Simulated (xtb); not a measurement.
## Molecular dynamics of CH3Cl3Si (charge +1) (part 1 of 3)

CH3Cl3Si, charge +1, multiplicity 2, computed with GFN0-xTB (xtb 6.7.1).

The geometry is that of the parent species in another charge or spin state. The geometry comes from this level: PBE0-D4/def2-TZVP.

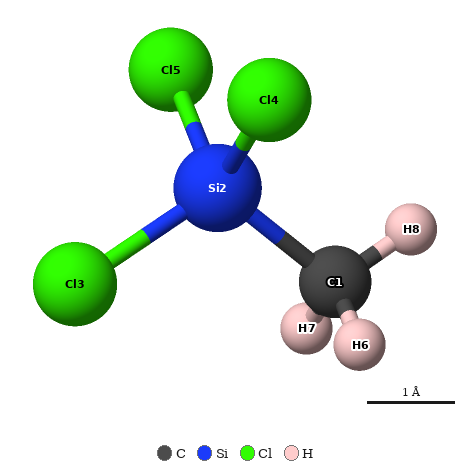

Figure 1. The starting structure (ball-and-stick view, seen at an oblique angle; atoms are numbered from 1 in the order of the input). Bond lengths as drawn: Cl–Si 2.04 Å, C–H 1.09 Å and C–Si 1.84 Å.

### The input (geom.xyz)
```
8

C     -0.728900    -0.279600     0.686100
Si     0.568900     0.197900    -0.528700
Cl     2.360400    -0.640000    -0.033600
Cl     0.065900    -0.429500    -2.402200
Cl     0.801200     2.223000    -0.573800
H     -0.844500    -1.365200     0.700800
H     -0.448300     0.061100     1.684800
H     -1.682600     0.175200     0.410800
```

### File detailed.inp
```
$md
   temp=350
   time=1
   step=2
   dump=40
   hmass=2
   shake=2
   nvt=false
$end
```

Run as:
```bash
xtb --gfn0 --input detailed.inp --omd -c 1 --uhf 1 -- geom.xyz | tee xtb.out
```

### Log
```
* xtb version 6.7.1
   ID    Z sym.   atoms
    1    6 C      1
    2   14 Si     2
    3   17 Cl     3-5
    4    1 H      6-8

           -------------------------------------------------
          |                Calculation Setup                |
           -------------------------------------------------

          program call               : xtb --gfn0 --input detailed.inp --omd -c 1 --uhf 1 -- geom.xyz
          coordinate file            : geom.xyz
          omp threads                :                     1

########################################################################
[WARNING] Please study the warnings concerning your input carefully
-1- prog_main_parseArguments: The use of '--gfn0' is discouraged, please use '--gfn 0' next time
########################################################################

           -------------------------------------------------
          |                 G F N 0 - x T B                 |
           -------------------------------------------------

      * Hamiltonian:
        H0-scaling (s, p, d)           2.000000    2.486800    2.270000
        zeta-weighting                 1.000000
      * Dispersion:
        s8                             2.850000
        a1                             0.800000
        a2                             4.600000
        s9                             0.000000
      * Repulsion:
        kExp                           1.500000
        rExp                           1.000000
      * Coulomb:
        alpha                          0.000000
        third order                    atomic
        anisotropic                    false
      * Polar bond correction:
        rad-shift                      0.053700
        strength                      -0.012900
        en-exp                         3.484700
        en-scale                       0.509700

          ...................................................
          :                      SETUP                      :
          :.................................................:
          :  # basis functions                  50          :
          :  # atomic orbitals                  46          :
          :  # shells                           20          :
          :  # electrons                        31          :
          :  electronic temp.          300.0000000     K    :
          :  accuracy                    1.0000000          :
          :  -> integral cutoff          0.2500000E+02      :
          :  -> integral neglect         0.1000000E-07      :
          ...................................................
  Checking positiv definite overlap ...  done.

         #    Occupation            Energy/Eh            Energy/eV
      -------------------------------------------------------------
         1        2.0000           -0.9719440             -26.4479
       ...           ...                  ...                  ...
        10        2.0000           -0.4722724             -12.8512
        11        2.0000           -0.4643956             -12.6368
        12        2.0000           -0.4643945             -12.6368
        13        1.9996           -0.4513907             -12.2830
        14        1.9996           -0.4513902             -12.2830
        15        1.9886           -0.4482911             -12.1986
        16        1.0122           -0.4398779             -11.9697 (HOMO)
        17                         -0.2142512              -5.8301 (LUMO)
        18                         -0.2142398              -5.8298
        19                         -0.1829063              -4.9771
        20                         -0.1572341              -4.2786
        21                         -0.1053786              -2.8675
       ...                                ...                  ...
        46                          0.7064164              19.2226
      -------------------------------------------------------------
                  HL-Gap            0.2256267 Eh            6.1396 eV
             Fermi-level            0.0000000 Eh            0.0000 eV

 EHT (total)                   0 d,  0 h,  0 min,  0.003 sec
 EHT setup                      ...        0 min,  0.000 sec (  1.500%)
 Coordination number            ...        0 min,  0.000 sec (  0.450%)
 EEQ model density              ...        0 min,  0.000 sec (  0.595%)
 D4 Dispersion                  ...        0 min,  0.000 sec (  3.190%)
 Integral evaluation            ...        0 min,  0.001 sec ( 26.844%)
 Cholesky factorization         ...        0 min,  0.000 sec (  1.668%)
 Zeroth order Hamiltonian       ...        0 min,  0.000 sec ( 14.718%)
 Gradient calculation           ...        0 min,  0.002 sec ( 45.981%)

         :::::::::::::::::::::::::::::::::::::::::::::::::::::
         ::                     SUMMARY                     ::
         :::::::::::::::::::::::::::::::::::::::::::::::::::::
         :: total energy             -16.739824009892 Eh    ::
         :: gradient norm              0.069193490432 Eh/a0 ::
         :: HOMO-LUMO gap              6.139614021717 eV    ::
         ::.................................................::
         :: H0 energy                -18.170979878460 Eh    ::
         :: repulsion energy           0.104292627865 Eh    ::
         :: electrostat energy         1.329520269082 Eh    ::
         :: -> Gsolv                   0.000000000000 Eh    ::
         ::    -> Gsasa                0.000000000000 Eh    ::
         ::    -> Gshift               0.000000000000 Eh    ::
         :: dispersion energy         -0.002657028379 Eh    ::
         :: short-range corr.          0.000000000000 Eh    ::
         :: add. restraining           0.000000000000 Eh    ::
         :: total charge               1.000000000000 e     ::
         :::::::::::::::::::::::::::::::::::::::::::::::::::::

      -----------------------------------------------------------
     |                   =====================                   |
     |                        A N C O P T                        |
     |                   =====================                   |
     |               Approximate Normal Coordinate               |
     |                Rational Function Optimizer                |
      -----------------------------------------------------------

          ...................................................
          :                      SETUP                      :
          :.................................................:
          :   optimization level             loose          :
          :   max. optcycles                   200          :
          :   ANC micro-cycles                  20          :
          :   degrees of freedom                18          :
          :.................................................:
          :   RF solver                   davidson          :
          :   write xtbopt.log                true          :
          :   linear?                        false          :
          :   energy convergence         0.5000000E-04 Eh   :
          :   grad. convergence          0.4000000E-02 Eh/α :
          :   maximum RF displ.          1.0000000          :
          :   Hlow (freq-cutoff)         0.1000000E-01      :
          :   Hmax (freq-cutoff)         5.0000000          :
          :   S6 in model hess.         20.0000000          :
          ...................................................

generating ANC from exact Hessian ...
Using Lindh-Hessian (1995)
 Shifting diagonal of input Hessian by    6.0688090759142849E-003
 Lowest  eigenvalues of input Hessian
    0.000000    0.000000    0.000000    0.000000    0.000000    0.000000
    0.010000    0.010014    0.010015    0.012471    0.013909    0.013910
    0.055059    0.055064    0.099235    0.123944    0.123961    0.202699
 Highest eigenvalues
    0.393855    0.393951    0.430496    0.998753    1.081155    1.081225

........................................................................
.............................. CYCLE    1 ..............................
........................................................................
     Diagonalization            ...        0 min,  0.000 sec
 * total energy  :   -16.7398240 Eh     change        0.0000000E+00 Eh
   gradient norm :     0.0691935 Eh/α   predicted     0.0000000E+00 (   0.00%)
   displ. norm   :     0.4801805 α      lambda       -0.1072994E-01
   maximum displ.:     0.4714646 α      in ANC's #4, #16, #15, ...

........................................................................
.............................. CYCLE    2 ..............................
........................................................................
     Diagonalization            ...        0 min,  0.000 sec
 * total energy  :   -16.7468275 Eh     change       -0.7003487E-02 Eh
   gradient norm :     0.0447377 Eh/α   predicted    -0.6601995E-02 (  -5.73%)
   displ. norm   :     0.1523556 α      lambda       -0.5234387E-02
   maximum displ.:     0.0923847 α      in ANC's #16, #4, #15, ...

........................................................................
.............................. CYCLE    3 ..............................
........................................................................
     Diagonalization            ...        0 min,  0.000 sec
 * total energy  :   -16.7500611 Eh     change       -0.3233597E-02 Eh
   gradient norm :     0.0171821 Eh/α   predicted    -0.2677946E-02 ( -17.18%)
   displ. norm   :     0.0707027 α      lambda       -0.1022700E-02
   maximum displ.:     0.0524911 α      in ANC's #16, #9, #15, ...

........................................................................
.............................. CYCLE    4 ..............................
........................................................................
     Diagonalization            ...        0 min,  0.000 sec
 * total energy  :   -16.7507378 Eh     change       -0.6767397E-03 Eh
   gradient norm :     0.0060132 Eh/α   predicted    -0.5139080E-03 ( -24.06%)
   displ. norm   :     0.0599089 α      lambda       -0.3021867E-03
   maximum displ.:     0.0336659 α      in ANC's #16, #4, #9, ...

........................................................................
.............................. CYCLE    5 ..............................
........................................................................
     Diagonalization            ...        0 min,  0.000 sec
 * total energy  :   -16.7509421 Eh     change       -0.2042349E-03 Eh
   gradient norm :     0.0024339 Eh/α   predicted    -0.1516341E-03 ( -25.76%)
   displ. norm   :     0.0476558 α      lambda       -0.9275145E-04
   maximum displ.:     0.0285354 α      in ANC's #4, #9, #16, ...

........................................................................
.............................. CYCLE    6 ..............................
........................................................................
     Diagonalization            ...        0 min,  0.000 sec
 * total energy  :   -16.7510004 Eh     change       -0.5837251E-04 Eh
   gradient norm :     0.0008631 Eh/α   predicted    -0.4648025E-04 ( -20.37%)
   displ. norm   :     0.0342009 α      lambda       -0.1209818E-04
   maximum displ.:     0.0250821 α      in ANC's #4, #9, #15, ...

........................................................................
.............................. CYCLE    7 ..............................
........................................................................
     Diagonalization            ...        0 min,  0.000 sec
 * total energy  :   -16.7510070 Eh     change       -0.6580870E-05 Eh
   gradient norm :     0.0001920 Eh/α   predicted    -0.6050440E-05 (  -8.06%)
   displ. norm   :     0.0083462 α      lambda       -0.7841116E-06
   maximum displ.:     0.0069715 α      in ANC's #4, #9, #16, ...

   *** GEOMETRY OPTIMIZATION CONVERGED AFTER 7 ITERATIONS ***

------------------------------------------------------------------------
 total energy gain   :        -0.0111830 Eh       -7.0174 kcal/mol
 total RMSD          :         0.2086906 a0        0.1104 Å
 total power (kW/mol):        -4.1944278 (step)-1346.1125 (real)
------------------------------------------------------------------------

 ANCopt (total)                0 d,  0 h,  0 min,  0.022 sec
 optimizer setup                ...        0 min,  0.000 sec (  0.266%)
 model hessian                  ...        0 min,  0.000 sec (  1.340%)
 ANC generation                 ...        0 min,  0.000 sec (  0.544%)
 coordinate transformation      ...        0 min,  0.000 sec (  0.152%)
 single point calculation       ...        0 min,  0.020 sec ( 93.142%)
 optimization log               ...        0 min,  0.000 sec (  1.775%)
 hessian update                 ...        0 min,  0.000 sec (  0.126%)
 rational function              ...        0 min,  0.000 sec (  1.555%)

================
 final structure:
================
8
 xtb: 6.7.1 (unknown-commit)
C           -0.76755831918215       -0.29383403655042        0.72225092728221
Si           0.70362486559934        0.24740975757963       -0.65475067651327
Cl           2.32750331235805       -0.70088101811071        0.06801358420683
Cl          -0.04191239611729       -0.48310916500401       -2.37784405871271
Cl           0.71771185374804        2.25514946295191       -0.48994634273172
H           -0.79802171757169       -1.37332240144659        0.65549728419153
H           -0.39264770476006        0.08757282342051        1.66281947122403
H           -1.65659989407424        0.20391457715967        0.35815981105311

 Bond Distances (Angstroems)
 ---------------------------
C1-Si2=2.0865        C1-H6=1.0820         C1-H7=1.0820         C1-H8=1.0820         Si2-C1=2.0865        Si2-Cl3=2.0146
Si2-Cl4=2.0146       Si2-Cl5=2.0145       Cl3-Si2=2.0146       Cl4-Si2=2.0146       Cl5-Si2=2.0145       H6-C1=1.0820
H7-C1=1.0820         H8-C1=1.0820
 C  H  Rav=1.0820 sigma=0.0000  Rmin=1.0820  Rmax=1.0820     3
 Si C  Rav=2.0865 sigma=0.0000  Rmin=2.0865  Rmax=2.0865     1
 Cl Si Rav=2.0146 sigma=0.0000  Rmin=2.0145  Rmax=2.0146     3

 selected bond angles (degree)
 --------------------
H6-C1-Si2=103.77               H7-C1-Si2=103.77               H7-C1-H6=114.52                H8-C1-Si2=103.77
H8-C1-H6=114.52                H8-C1-H7=114.52                Cl3-Si2-C1=102.09              Cl4-Si2-C1=102.09
Cl4-Si2-Cl3=115.75             Cl5-Si2-C1=102.09              Cl5-Si2-Cl3=115.73             Cl5-Si2-Cl4=115.72

 selected dihedral angles (degree)
 ---------------------------------
Cl3-Si2-C1-H6=299.98          Cl3-Si2-C1-H7= 59.98          Cl3-Si2-C1-H8=179.98          Cl4-Si2-C1-H6= 60.00
Cl4-Si2-C1-H7=180.00          Cl4-Si2-C1-H8=300.00          Cl5-Si2-C1-H6=179.99          Cl5-Si2-C1-H7=299.99
Cl5-Si2-C1-H8= 59.99
           -------------------------------------------------
          |                Final Singlepoint                |
           -------------------------------------------------

          ...................................................
          :                      SETUP                      :
          :.................................................:
          :  # basis functions                  50          :
          :  # atomic orbitals                  46          :
          :  # shells                           20          :
          :  # electrons                        31          :
          :  electronic temp.          300.0000000     K    :
          :  accuracy                    1.0000000          :
          :  -> integral cutoff          0.2500000E+02      :
          :  -> integral neglect         0.1000000E-07      :
          ...................................................
  Checking positiv definite overlap ...  done.
```

Timing: the xtb run behind this (8 atoms in its input) needed 1.5 s (wall time) on one thread of Arm Neoverse V1. The host was shared with other jobs.
